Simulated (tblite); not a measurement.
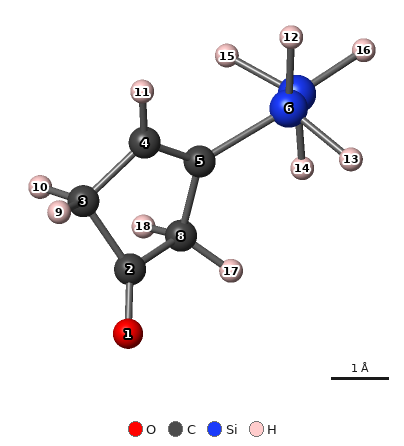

*The starting structure (ball-and-stick view, seen at an oblique angle; atoms are numbered from 1 in the order of the input).*

Geometry relaxation, with input and output: C₅H₁₀OSi₂

- system: C₅H₁₀OSi₂, SMILES O=C1CC=C([SiH2][SiH3])C1
- method: GFN2-xTB geometry optimisation, gas phase (tblite 0.8.0)

It belongs to a series of runs on one base structure; here: CH2 replaced by C=O.

## The input
```
{"job": {"kind": "relax", "xc": "GFN2-xTB", "basis": "xTB"}, "charge": 0, "multiplicity": 1}
O     -2.822200    -0.001900    -1.854800
C     -2.121500     0.130200    -0.881400
C     -2.465900    -0.108700     0.576400
C     -1.211700    -0.792000     1.001200
C     -0.199500    -0.430600     0.231600
Si     1.566800    -0.994000     0.333200
Si     2.853800     0.819000     0.401200
C     -0.668800     0.549100    -0.807900
H     -3.354000    -0.746300     0.638700
H     -2.567600     0.865500     1.111400
H     -1.177700    -1.494800     1.845900
H      1.756000    -1.912400     1.456900
H      1.842600    -1.661500    -0.945800
H      2.707900     1.607200    -0.828200
H      2.403200     1.630300     1.546200
H      4.284900     0.518200     0.533500
H     -0.149100     0.451600    -1.765400
H     -0.685900     1.577200    -0.398400
```

The first line tells a small driver script what to run in tblite; the rest is the geometry in Å.

Run on 1 CPU thread, shared host.

Command:
```bash
OMP_NUM_THREADS=1 python <driver script> task.json out
```

## What the program printed
```
step      E/eV     max force
  0    -633.23190    1.329
  1    -633.30377    1.379
  2    -633.35224    0.647
  3    -633.38280    0.529
  4    -633.41069    0.401
  5    -633.43512    0.401
  6    -633.45223    0.237
  7    -633.46470    0.250
  8    -633.47504    0.267
  9    -633.48479    0.383
 10    -633.49635    0.381
 11    -633.50809    0.290
 12    -633.51628    0.185
 13    -633.52079    0.194
 14    -633.52499    0.203
 15    -633.53132    0.262
 16    -633.53975    0.266
 17    -633.54879    0.266
 18    -633.55847    0.269
 19    -633.57044    0.336
 20    -633.58547    0.468
 21    -633.60388    0.518
 22    -633.62164    0.363
 23    -633.63456    0.360
 24    -633.63626    0.835
 25    -633.64913    0.473
 26    -633.65615    0.353
 27    -633.66526    0.263
 28    -633.66932    0.169
 29    -633.67382    0.154
 30    -633.67759    0.219
 31    -633.68046    0.147
 32    -633.68356    0.260
 33    -633.68593    0.130
 34    -633.68879    0.127
 35    -633.68994    0.161
 36    -633.69132    0.128
 37    -633.69193    0.066
 38    -633.69247    0.062
 39    -633.69298    0.058
 40    -633.69353    0.067
 41    -633.69397    0.049
 42    -633.69425    0.039
 43    -633.69443    0.037
 44    -633.69459    0.039
 45    -633.69478    0.047
 46    -633.69505    0.038
 47    -633.69525    0.052
 48    -633.69540    0.041
 49    -633.69555    0.032
 50    -633.69572    0.032
 51    -633.69591    0.048
 52    -633.69610    0.057
 53    -633.69628    0.043
 54    -633.69646    0.034
 55    -633.69664    0.037
 56    -633.69684    0.051
 57    -633.69703    0.047
 58    -633.69717    0.033
 59    -633.69728    0.023
 60    -633.69736    0.019
 61    -633.69745    0.025
 62    -633.69755    0.026
 63    -633.69764    0.029
 64    -633.69772    0.024
 65    -633.69778    0.020
 66    -633.69783    0.016
 67    -633.69789    0.016
 68    -633.69794    0.019
 69    -633.69797    0.023
 70    -633.69800    0.020
 71    -633.69803    0.014
 72    -633.69807    0.014
 73    -633.69811    0.014
 74    -633.69815    0.016
 75    -633.69820    0.023
 76    -633.69826    0.030
 77    -633.69833    0.031
 78    -633.69840    0.025
 79    -633.69848    0.022
 80    -633.69857    0.040
 81    -633.69870    0.051
 82    -633.69883    0.043
 83    -633.69892    0.024
 84    -633.69896    0.016
 85    -633.69900    0.015
 86    -633.69903    0.017
 87    -633.69907    0.016
 88    -633.69910    0.017
 89    -633.69912    0.016
 90    -633.69915    0.013
 91    -633.69917    0.017
 92    -633.69919    0.007
```

## Trajectory as extended XYZ (Å, eV, eV/Å), 6 of the 93 frames kept, from step=0 to step=92
```
18
Properties=species:S:1:pos:R:3:forces:R:3 step=0 energy=-633.23190
O    -2.8222   -0.0019   -1.8548    0.5130  -0.0060   0.7810
C    -2.1215    0.1302   -0.8814   -0.5250   0.7980  -0.5780
C    -2.4659   -0.1087    0.5764   -0.7270  -0.3200   0.0020
C    -1.2117   -0.7920    1.0012   -0.3080  -0.4990   0.9870
C    -0.1995   -0.4306    0.2316    0.5200   0.0180   0.0170
Si    1.5668   -0.9940    0.3332   -0.1320  -1.0100  -0.2740
Si    2.8538    0.8190    0.4012    0.7460   1.0840   0.1870
C    -0.6688    0.5491   -0.8079   -0.0990  -0.2170  -0.3420
H    -3.3540   -0.7463    0.6387   -0.0310   0.3590   0.3720
H    -2.5676    0.8655    1.1114   -0.2840  -0.6570  -0.3800
H    -1.1777   -1.4948    1.8459    0.0120   0.4730  -0.5670
H     1.7560   -1.9124    1.4569   -0.1240  -0.1090  -0.0410
H     1.8426   -1.6615   -0.9458   -0.0680  -0.2640   0.0250
H     2.7079    1.6072   -0.8282    0.0420   0.0910   0.0950
H     2.4032    1.6303    1.5462    0.2140   0.1220  -0.1320
H     4.2849    0.5182    0.5335   -0.0940   0.1010   0.0510
H    -0.1491    0.4516   -1.7654   -0.0110   0.3460   0.2180
H    -0.6859    1.5772   -0.3984    0.3580  -0.3110  -0.4220
18
Properties=species:S:1:pos:R:3:forces:R:3 step=18 energy=-633.55847
O    -2.9156    0.2850   -1.7977    0.1310   0.0920   0.2160
C    -2.1750    0.2302   -0.8537   -0.0250   0.1160  -0.0160
C    -2.5205   -0.1727    0.5692    0.0850  -0.0810  -0.0330
C    -1.2237   -0.7706    1.0341   -0.0300  -0.1980  -0.0710
C    -0.1929   -0.4647    0.2485   -0.0750   0.0470  -0.0920
Si    1.6072   -1.0247    0.3052   -0.1260   0.1350   0.0050
Si    2.9205    0.9018    0.4209   -0.0290  -0.0560   0.0130
C    -0.6766    0.4587   -0.8409    0.0300   0.0570  -0.1000
H    -3.3679   -0.8603    0.5960    0.0180   0.1210   0.1510
H    -2.7440    0.7366    1.1450   -0.1670  -0.1850  -0.0990
H    -1.1889   -1.4340    1.8766    0.0400  -0.0010   0.1620
H     1.6945   -1.9832    1.4155    0.0630   0.0710   0.0390
H     1.7938   -1.8368   -0.9152    0.0460   0.1150   0.0480
H     2.7942    1.7373   -0.7850   -0.0030  -0.0860   0.0510
H     2.5612    1.7864    1.5411   -0.0360  -0.0830  -0.0430
H     4.3484    0.6159    0.5883   -0.0240  -0.0360  -0.0280
H    -0.2246    0.3048   -1.8155    0.0930  -0.0570  -0.0980
H    -0.4988    1.4965   -0.5384    0.0100   0.0270  -0.1040
18
Properties=species:S:1:pos:R:3:forces:R:3 step=37 energy=-633.69193
O    -2.9953    0.9573   -1.5004    0.0430  -0.0260   0.0420
C    -2.2121    0.4294   -0.7560   -0.0120   0.0100  -0.0200
C    -2.5431   -0.2717    0.5469   -0.0330   0.0130   0.0050
C    -1.2189   -0.7682    1.0311   -0.0140  -0.0170  -0.0080
C    -0.2110   -0.4633    0.2176   -0.0190   0.0270  -0.0240
Si    1.6037   -0.9364    0.3531   -0.0010   0.0150   0.0230
Si    2.9685    0.9267    0.4597   -0.0040   0.0010  -0.0110
C    -0.7091    0.3461   -0.9460   -0.0250   0.0140  -0.0370
H    -3.2550   -1.0849    0.3809    0.0040   0.0120  -0.0270
H    -3.0282    0.4308    1.2294    0.0380  -0.0030   0.0540
H    -1.1344   -1.3348    1.9418    0.0100  -0.0130   0.0120
H     1.7267   -1.8239    1.5144   -0.0120  -0.0290   0.0180
H     1.8770   -1.7518   -0.8414    0.0090  -0.0240  -0.0010
H     2.8750    1.7353   -0.7599    0.0030   0.0220  -0.0010
H     2.6285    1.8123    1.5765    0.0050   0.0110   0.0020
H     4.3791    0.5612    0.6106   -0.0140   0.0070   0.0080
H    -0.4757   -0.1122   -1.9095    0.0190   0.0230  -0.0020
H    -0.2845    1.3546   -0.9549    0.0030  -0.0400  -0.0330
18
Properties=species:S:1:pos:R:3:forces:R:3 step=55 energy=-633.69664
O    -2.9910    1.0399   -1.4409   -0.0260   0.0180  -0.0200
C    -2.2100    0.4598   -0.7360    0.0080  -0.0090   0.0140
C    -2.5372   -0.2748    0.5502    0.0080   0.0060  -0.0060
C    -1.2113   -0.7874    1.0109    0.0050   0.0280   0.0020
C    -0.2102   -0.4729    0.1926   -0.0020   0.0070  -0.0090
Si    1.6039   -0.9325    0.3626    0.0220   0.0000   0.0020
Si    2.9595    0.9405    0.4671   -0.0050  -0.0020  -0.0050
C    -0.7169    0.3301   -0.9711   -0.0250  -0.0080  -0.0080
H    -3.2529   -1.0780    0.3536    0.0030   0.0140   0.0100
H    -3.0091    0.4044    1.2650    0.0040  -0.0120   0.0100
H    -1.1109   -1.3516    1.9220   -0.0160  -0.0150  -0.0040
H     1.6939   -1.8072    1.5391    0.0090   0.0000   0.0020
H     1.9103   -1.7716   -0.8081    0.0060  -0.0070  -0.0010
H     2.8762    1.7551   -0.7507   -0.0040  -0.0050   0.0060
H     2.6229    1.8334    1.5807    0.0060  -0.0160  -0.0090
H     4.3671    0.5627    0.6201   -0.0160   0.0200   0.0100
H    -0.5336   -0.1643   -1.9277    0.0090  -0.0070  -0.0120
H    -0.2594    1.3207   -1.0354    0.0120  -0.0120   0.0170
18
Properties=species:S:1:pos:R:3:forces:R:3 step=74 energy=-633.69815
O    -2.9903    1.0393   -1.4419    0.0130   0.0090   0.0010
C    -2.2059    0.4640   -0.7360   -0.0070  -0.0060  -0.0080
C    -2.5284   -0.2602    0.5569    0.0050   0.0040   0.0000
C    -1.2066   -0.7980    0.9998    0.0010   0.0050   0.0060
C    -0.2073   -0.4916    0.1758   -0.0040  -0.0130  -0.0050
Si    1.6086   -0.9481    0.3551   -0.0040  -0.0020   0.0010
Si    2.9409    0.9397    0.4664   -0.0020   0.0060  -0.0020
C    -0.7144    0.3249   -0.9790   -0.0020   0.0000   0.0040
H    -3.2693   -1.0442    0.3777    0.0130   0.0050   0.0060
H    -2.9688    0.4319    1.2800    0.0010  -0.0050  -0.0040
H    -1.1103   -1.3735    1.9043    0.0000   0.0000   0.0010
H     1.7005   -1.8053    1.5437   -0.0020  -0.0110   0.0060
H     1.9365   -1.7994   -0.8003   -0.0060   0.0000  -0.0080
H     2.8497    1.7547   -0.7495   -0.0030   0.0050  -0.0050
H     2.5853    1.8223    1.5812   -0.0060   0.0010   0.0010
H     4.3543    0.5939    0.6310    0.0000   0.0010   0.0020
H    -0.5354   -0.1559   -1.9437    0.0040  -0.0080   0.0070
H    -0.2479    1.3120   -1.0275    0.0000   0.0100  -0.0010
18
Properties=species:S:1:pos:R:3:forces:R:3 step=92 energy=-633.69919
O    -2.9584    1.0855   -1.4212   -0.0020   0.0020  -0.0040
C    -2.1850    0.4814   -0.7275    0.0010  -0.0030   0.0010
C    -2.5155   -0.2452    0.5622    0.0010   0.0040  -0.0010
C    -1.1996   -0.7978    1.0046   -0.0050  -0.0020  -0.0020
C    -0.2002   -0.5106    0.1744    0.0000  -0.0030   0.0040
Si    1.6144   -0.9712    0.3469    0.0010   0.0040   0.0030
Si    2.9071    0.9446    0.4632    0.0030   0.0020   0.0040
C    -0.6993    0.3083   -0.9819    0.0010  -0.0040   0.0040
H    -3.2609   -1.0233    0.3766    0.0030   0.0020   0.0040
H    -2.9532    0.4460    1.2872    0.0000  -0.0010   0.0020
H    -1.1082   -1.3703    1.9117    0.0000   0.0000  -0.0030
H     1.7144   -1.8328    1.5318    0.0000  -0.0070   0.0000
H     1.9397   -1.8152   -0.8146    0.0010   0.0040  -0.0020
H     2.8063    1.7593   -0.7530    0.0000  -0.0060   0.0040
H     2.5132    1.8153    1.5751    0.0000   0.0030  -0.0030
H     4.3269    0.6360    0.6447    0.0010   0.0020  -0.0020
H    -0.5382   -0.1879   -1.9418   -0.0040   0.0010  -0.0050
H    -0.2121    1.2845   -1.0447    0.0000   0.0010  -0.0020
```

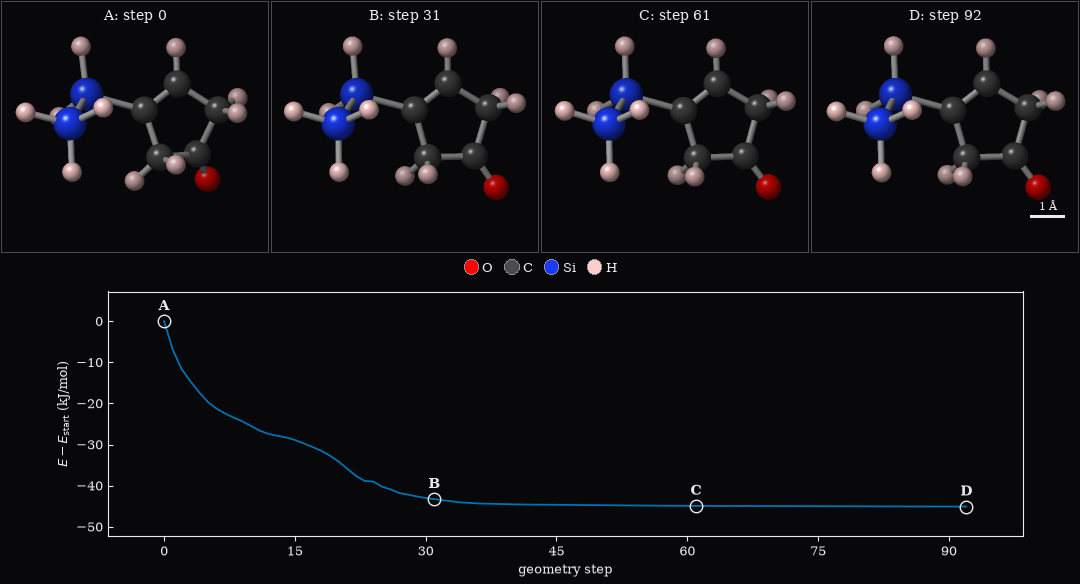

*Frames of the relaxation (ball-and-stick view, seen at a tilt) above the curves, on which the letters mark them (steps are counted from 0).*

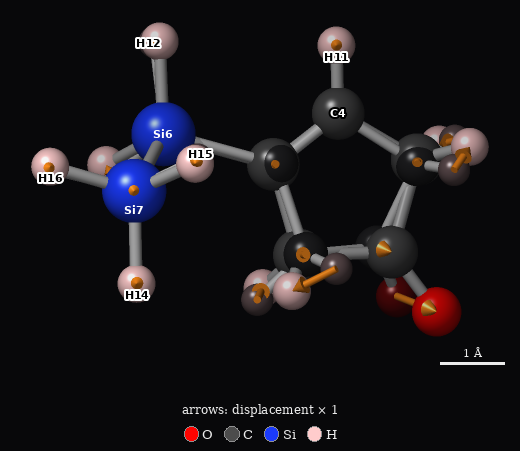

*Start (faint) and end (solid) with the displacements as orange arrows, at true length (ball-and-stick view, seen at a tilt). The two geometries are laid on each other by the best rigid fit.*

The largest move after the best rigid fit is that of O1, 1.19 Å. Largest moves by element: O 1.19 Å, H 0.85 Å, C 0.40 Å, Si 0.15 Å. Among the contacts that change: Si6–Si7 2.224 → 2.314 Å, C5–Si6 1.857 → 1.880 Å, C3–H10 1.116 → 1.093 Å, C4–H11 1.099 → 1.077 Å. Among the angles that change: H17–C8–H18 114.5° → 106.8°, Si7–Si6–H13 106.8° → 113.0°, C2–C8–C5 98.8° → 105.0°. After 92 geometry steps the energy has fallen by 45.1 kJ/mol. The largest force component goes from 1.1 to 0.007 eV/Å. (Atoms are counted from 1 in the order of the input.)

## Summary

```json
{"quantity": "outcome", "value": "converged"}
{"quantity": "total energy", "value": "−633.6992 eV"}
{"quantity": "wall time", "value": "0.76 s"}
{"quantity": "peak memory", "value": "0.18 GiB"}
```

Hardware used: one thread of Arm Neoverse V1. The machine was shared with other jobs.
